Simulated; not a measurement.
# Run report: ThIn₃, single-point calculation

System: ThIn₃ (Pm-3m, 4 atoms in the cell).
Method: DFT r2SCAN, scalar-relativistic, plane waves, PAW, no spin polarisation.

It belongs to a series of runs on one base structure; here: volume × 1.040. Figures and captions count atoms from 1; the log counts them from 0 in places.

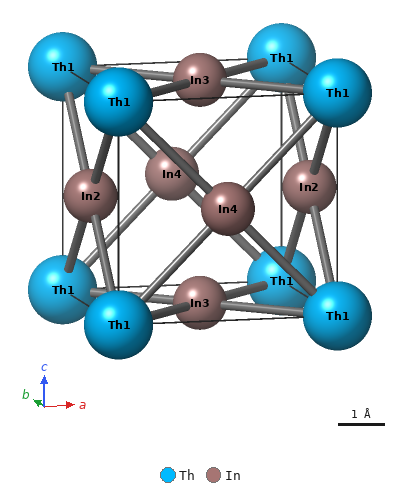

*The input geometry (ball-and-stick view of the cell of the calculation, seen slightly off an axis; atoms are numbered from 1 in the order of the input).*

The input
```yaml
crystal:
  lattice:
    - [4.9313989121, 0.0, 0.0]
    - [0.0, 4.9313989121, 0.0]
    - [0.0, 0.0, 4.9313989121]
  atoms:
    - { symbol: Th, position: [0.0, 0.0, 0.0] }
    - { symbol: In, position: [0.0, 0.5, 0.5] }
    - { symbol: In, position: [0.5, 0.5, 0.0] }
    - { symbol: In, position: [0.5, 0.0, 0.5] }
basis:
  ecutwfc: 500
  ecutrho_ratio: 4
kpoints:
  mp_grid: { grid: [8, 8, 8] }
hamiltonian:
  xc: r2scan
scf:
  occupations: { method: gaussian, width: 0.05 }
output:
  forces: true
  stress: true
  eigenvalues: true
  write_density: true
  write_potential: true
  elf: true
  volumetric_format: npy
```

Machine: 4 threads of Arm Neoverse V1, 24 GiB of memory available, shared host.

Command:
```bash
dft run input.yaml --threads 4 --pin off --max-ram 8192MiB --backend cpu --events-out ev --progress --plain --runs-dir out
```

Log
```
Engine: dft, aarch64-unknown-linux-gnu
Pseudopotentials: kind: paw
Pseudopotential: Th, paw, valence charge 12, recommended cutoff 500 eV (meta_gga), Th.paw
Pseudopotential: In, paw, valence charge 13, recommended cutoff 500 eV (meta_gga), In.paw
Functional definition: r2SCAN
  parameter k0 = 0.174
  parameter k1 = 0.065
  parameter a1 = 4.9479
  exchange = r2scan_x(k0 = k0, k1 = k1, a1 = a1)
  correlation = r2scan_c
Crystal: 4 atoms, lattice volume = 119.925 Å³
Basis set: ecut = 500 eV, 2969 PW (Γ), exchange–correlation on 144×144×144 points (64 copies of the dense FFT grid, shifted against one another)
Bands: 31, of which v1, the nominal top of the filled ones, is band 26 counted from 1 (25 counted from 0)
Symmetry: 48 space group operations
Space group: Pm-3m (ITA 221), of the structure as read, at distance tolerance 4.9e-5 Å
k-points: 35 of 512
Non-local potential: Th, projectors of the file, l = 0: 3, l = 1: 2, l = 2: 2, l = 3: 3
Non-local potential: In, projectors of the file, l = 0: 2, l = 1: 2, l = 2: 2, l = 3: 2
PAW form: soft (Blöchl's): semilocal exchange-correlation on the pseudo side does not see the compensation charge
PAW frozen core: Th, regenerated for the run's functional (the file was generated under x = pbe(κ = 0.804, μ = 0.2195149727645171), c = pbe(β = 0.06672455060314922))
PAW frozen core: In, regenerated for the run's functional (the file was generated under x = pbe(κ = 0.804, μ = 0.2195149727645171), c = pbe(β = 0.06672455060314922))
PAW one-centre angular grid: Th, 974 points (default); XC on 160 Gauss nodes
PAW one-centre angular grid: In, 590 points (default); XC on 289 of its mesh's 2783 points in the sphere
Initial density: superposition of atomic densities (neutral atoms: chi_scale 0, normalization atom), corrected by the library's trained network
Initial wavefunctions: pseudopotential atomic-orbital guess
Functional: x = r2scan, c = r2scan; τ floored in thin density (d = 2e-4 eV/Å³)
SCF iter   1: F=—  HF=-30081.461540 eV  |F-HF|=—  |Δ(HF+E_count)|=         —  Δρ=8.46e-3  dr2=1.47e-1  dr2_τ=1.36e-2  ethr=1.77e-3  ⟨swp⟩=6.2  Hψ=4589  notcnv=0
preconditioner: auto → Kerker (q_TF=auto, 2.366 Å⁻¹)  [metal: Δε(μ)=0.039 eV  Ē_g=13.914 eV  σ=0.050 eV  W_gap=0.40  n_scr=26 (ndim 8)  ℏωp=23.7 eV  f_vac=0.000  D(μ)=2.61/eV (n_scr^D=18)]
SCF iter   2: F=—  HF=-30081.477947 eV  |F-HF|=—  |Δ(HF+E_count)|=   1.64e-2  Δρ=3.91e-3  dr2=3.94e-2  dr2_τ=1.41e-3  ethr=2.89e-4  ⟨swp⟩=3.0  Hψ=2479  notcnv=0  defer=33
SCF iter   3: F=—  HF=-30081.471883 eV  |F-HF|=—  |Δ(HF+E_count)|=   6.06e-3  Δρ=7.43e-4  dr2=8.22e-4  dr2_τ=6.06e-5  ethr=7.72e-5  ⟨swp⟩=3.4  Hψ=2181  notcnv=0  defer=33
SCF iter   4: F=—  HF=-30081.472289 eV  |F-HF|=—  |Δ(HF+E_count)|=   4.06e-4  Δρ=2.65e-4  dr2=1.60e-4  dr2_τ=4.99e-6  ethr=1.61e-6  ⟨swp⟩=2.1  Hψ=2078  notcnv=0  defer=33
SCF iter   5: F=—  HF=-30081.472340 eV  |F-HF|=—  |Δ(HF+E_count)|=   5.08e-5  Δρ=9.22e-5  dr2=1.67e-5  dr2_τ=1.14e-7  ethr=3.14e-7  ⟨swp⟩=2.0  Hψ=1913  notcnv=0  defer=33
SCF iter   6: F=—  HF=-30081.472349 eV  |F-HF|=—  |Δ(HF+E_count)|=   8.53e-6  Δρ=1.60e-5  dr2=5.05e-7  dr2_τ=7.94e-9  ethr=3.27e-8  ⟨swp⟩=2.1  Hψ=1984  notcnv=0  defer=32
SCF iter   7: F=—  HF=-30081.472349 eV  |F-HF|=—  |Δ(HF+E_count)|=   1.21e-7  Δρ=6.11e-6  dr2=1.44e-7  dr2_τ=1.58e-9  ethr=1.96e-10  ⟨swp⟩=15.5  Hψ=9101  notcnv=0
SCF iter   8: F=-30081.472349 eV  HF=-30081.472349 eV  |F-HF|=2.66e-10  |Δ(HF+E_count)|=   1.73e-8  Δρ=1.61e-6  dr2=6.23e-9  dr2_τ=2.00e-10  ethr=1.96e-10  ⟨swp⟩=9.4  Hψ=7001  notcnv=0
SCF 1 converged in 8 iterations: F = -30081.472349 eV  dr2 = 6.23e-9
  greatest PAW one-centre occupation: 0.981 electrons in one spin orbital (limit 2), on the In atom at site 1 (counted from 0), in its partial waves of l = 2
SCF converged after 8 iterations
Free energy (F): -30081.472349 eV
Harris-Foulkes:  -30081.472349 eV  (|F-HF|=2.66e-10)
Internal energy: -30081.468107 eV  (E = F + TS)
E sigma→0 (E₀):  -30081.470228 eV
Entropy (-TS):   -0.004242 eV (-1.060 meV/atom)
Fermi energy:    10.762797 eV
--- Per-component energies (eV) ---
  E_band       = -140.288016
  E_kinetic    = 942.703883
  E_local      = -3776.758044  (includes V_loc(G=0)·N_el)
  E_nonlocal   = 1254.501070
  E_hartree    = 1445.552555
  E_xc         = -973.291740
  E_vxc        = -512.957128  (∫ρ·V_xc dr)
  E_paw        = -24622.055627  (= ΣΔE_a)
  E_vpaw       = -971.497788  (= ΣTr[D̂ρ^β])
  E_aug_tail   = 0.000023  (compensation charges beyond the density's cutoff)
  E_vtau       = 32.613880  (kinetic-family band-sum trace: ∫τ·v_τ [+ j·A + Jᵃ·Aᵃ] dr)
  E_ewald      = -4355.164663
  E_core_change = 3.044437  (= ΣΔE_core)
  E_smearing   = -0.004242  (= −TS)
  E_closure    = -0.000000  (closes the sum)
  Σ components = -30081.472349   (vs F -30081.472349, Δ=0.00e0)
--- Forces (eV/Å), atoms counted from 1 ---
  atom   1  Th    -0.00000000     0.00000000    -0.00000000
  atom   2  In     0.00000000     0.00000000     0.00000000
  atom   3  In     0.00000000    -0.00000000     0.00000000
  atom   4  In     0.00000000    -0.00000000     0.00000000
  max |Σ_I F_I| component: 2.04e-28 eV/Å
--- Stress (GPa, compression-positive) ---
       -6.756344       0.000000       0.000000
        0.000000      -6.756344       0.000000
        0.000000       0.000000      -6.756344
  P = ⅓ Tr σ = -6.7563 GPa (-67.563 kbar)
--- Band table (eV; the first three rows and the last of 35) ---
  k-point 0: bands = ["-30.8253", "-8.2395", "-8.2395", "-8.2395", "-4.3862", "-4.3862", "-4.3862", "-4.3823", "-4.2466", "-4.2466", "-4.1779", "-4.1779", "-4.1779", "-4.1392", "-4.1392", "-4.0073", "-4.0073", "-4.0073", "-3.9979", "1.9966", "7.3140", "7.3140", "9.3950", "9.3950", "9.3950", "11.6058", "11.6058", "11.6058", "12.3547", "12.3547", "12.3547"]
  k-point 1: bands = ["-30.8251", "-8.2558", "-8.2415", "-8.2415", "-4.3833", "-4.3719", "-4.3719", "-4.3714", "-4.2424", "-4.2375", "-4.1808", "-4.1725", "-4.1725", "-4.1453", "-4.1390", "-4.0220", "-4.0220", "-4.0073", "-4.0049", "2.1281", "6.8641", "7.3982", "9.3565", "9.3565", "9.6518", "11.2970", "11.4277", "11.4277", "12.3594", "12.4380", "12.4438"]
  k-point 2: bands = ["-30.8247", "-8.2945", "-8.2461", "-8.2461", "-4.3759", "-4.3417", "-4.3317", "-4.3317", "-4.2323", "-4.2127", "-4.1881", "-4.1635", "-4.1597", "-4.1597", "-4.1389", "-4.0629", "-4.0629", "-4.0245", "-4.0073", "2.5119", "5.9208", "7.6474", "9.2342", "9.2342", "10.2471", "10.5437", "11.2581", "11.2581", "12.3695", "12.4452", "12.5096"]
  k-point 34: bands = ["-30.8222", "-8.2995", "-8.2995", "-8.2995", "-4.3059", "-4.3018", "-4.3018", "-4.3018", "-4.2542", "-4.2542", "-4.2542", "-4.1767", "-4.1767", "-4.1767", "-4.1423", "-4.1423", "-4.0146", "-4.0146", "-4.0146", "5.5131", "5.5131", "5.5131", "7.6040", "9.0251", "9.0251", "9.0251", "12.2765", "12.2765", "12.2765", "12.4308", "12.4308"]
```

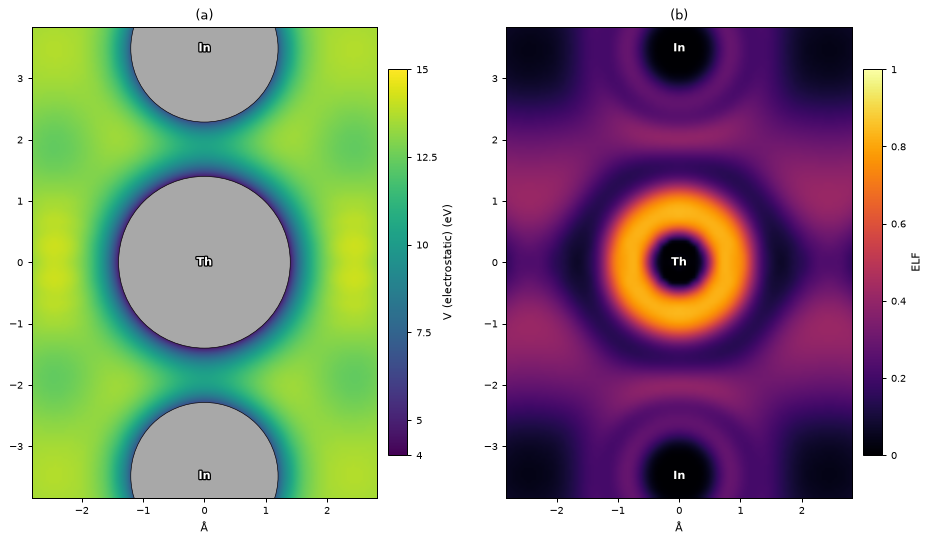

*(a) electrostatic potential energy of an electron; (b) electron localisation function on the (110) plane of the conventional cell. Grey discs, where drawn, cover atomic cores.*

Atoms in the plane: Th and In. Th–In (3.49 Å): the ELF is about 0.25 at the midpoint (no localised pair between them). The strong features right at Th lie inside the PAW spheres (semicore, d or f shells) and say nothing about bonding. Outside the cores the potential energy rises away from the atoms and is highest about 2.3 Å from the nearest atoms; outside the discs it spans about 10 eV, and its zero is arbitrary. The fields are those of the smooth PAW valence density.

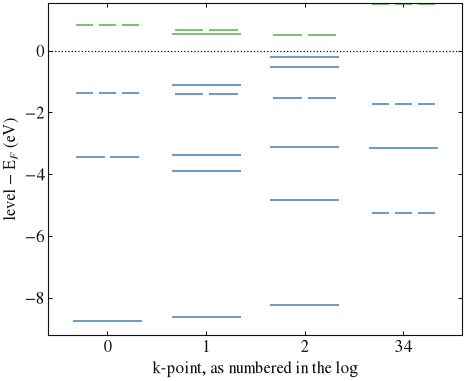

*Kohn–Sham levels near the Fermi level (dotted) at the few k-points that the log prints; levels within 0.02 eV of each other stand side by side.*

The system is metallic on the full mesh.

Results in brief

| quantity | value |
| --- | --- |
| outcome | converged |
| space group (tolerance 0.01 Å) | Pm-3m (221) |
| electrons treated | 51 |
| free energy | −30081.4723 eV |
| Fermi energy | 10.763 eV |
| gap on the k-point mesh | none (metallic) |
| pressure | −6.76 GPa |
| largest force (length of the vector) | under 0.001 eV/Å |
| wall time | 7.5 s (CPU time 29 s) |
| peak memory | 0.7 GiB |

Spin–orbit coupling is left out, which matters for Th. The cell is under a tension of 6.8 GPa at this level, so it is not at its equilibrium volume.
